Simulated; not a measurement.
# C2H4Si: single-point calculation

The run: single-point calculation of C2H4Si. Method and program: PBE/def2-TZVP, RKS.

The geometry was optimised with PBE0/def2-SVP.

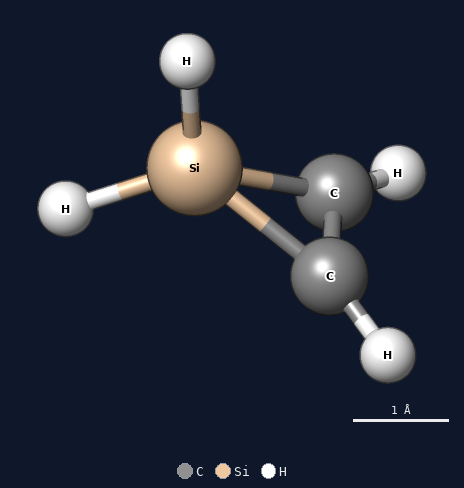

Figure 1. The structure as given in the input (ball-and-stick view, seen at a tilt). Bond lengths as drawn: C–C 1.34 Å, C–H 1.09 Å, C–Si 1.82 Å and H–Si 1.49 Å.

Input:
```yaml
crystal:
  periodic: [false, false, false]
  atoms:
    - {symbol: C, position_ang: [-0.586377, 0.349044, -0.469622]}
    - {symbol: C, position_ang: [-0.265796, 0.709317, 0.776049]}
    - {symbol: Si, position_ang: [0.480238, -0.892600, 0.331169]}
    - {symbol: H, position_ang: [-1.179678, 0.768175, -1.286960]}
    - {symbol: H, position_ang: [-0.479171, 1.555299, 1.435200]}
    - {symbol: H, position_ang: [1.926310, -1.012832, -0.006328]}
    - {symbol: H, position_ang: [-0.069625, -2.178503, 0.844592]}
basis:
  gaussian: {orbitals: def2-TZVP}
hamiltonian: {xc: pbe}
```

Hardware: 1 thread of Intel Xeon @ 2.50GHz (Skylake/Cascade Lake), 32 GiB of memory available, shared host.

Command:
```bash
dft run in.yaml --threads 1 --pin off --max-ram 3480MiB --events-out events.jsonl --progress --plain --runs-dir runs
```

Log:
```
Functional definition: PBE
  name "PBE"
  parameter kappa = 0.804
  parameter beta = 0.06672455060314922
  exchange = pbe_x(kappa = kappa, mu = beta*pi^2/3)
  correlation = pbe_c(beta = beta)
788 factors; their error is unknown
mean field evaluation 1: about -9998.1170 eV, gradient 6.4e1 eV
mean field evaluation 2: about -9962.9316 eV, gradient 1.2e2 eV
mean field evaluation 4: about -10008.3658 eV, gradient 7.4e0 eV
mean field evaluation 8: about -10008.5639 eV, gradient 1.6e-1 eV
mean field evaluation 16: about -10008.5435 eV, gradient 3.8e-4 eV
mean field -10008.54353234 eV, -367.8071907789 hartree, gradient 2.4e-5 eV, S^2 0.000000; 0 other end points of the search recorded, 0 dependent functions left out
reference -10008.54357011 eV, -367.8071921669 hartree; 15, 15 occupied and 108, 108 virtual orbitals, 788 factors
Total energy: -10008.54357011 eV, -367.8071921669 hartree
```

Results in brief:

```tsv
quantity	value
outcome	converged
total energy	−367.807192 hartree
basis functions	123
SCF solution under orbital rotations	stable
wall time	2 s
peak memory	0.13 GiB
```
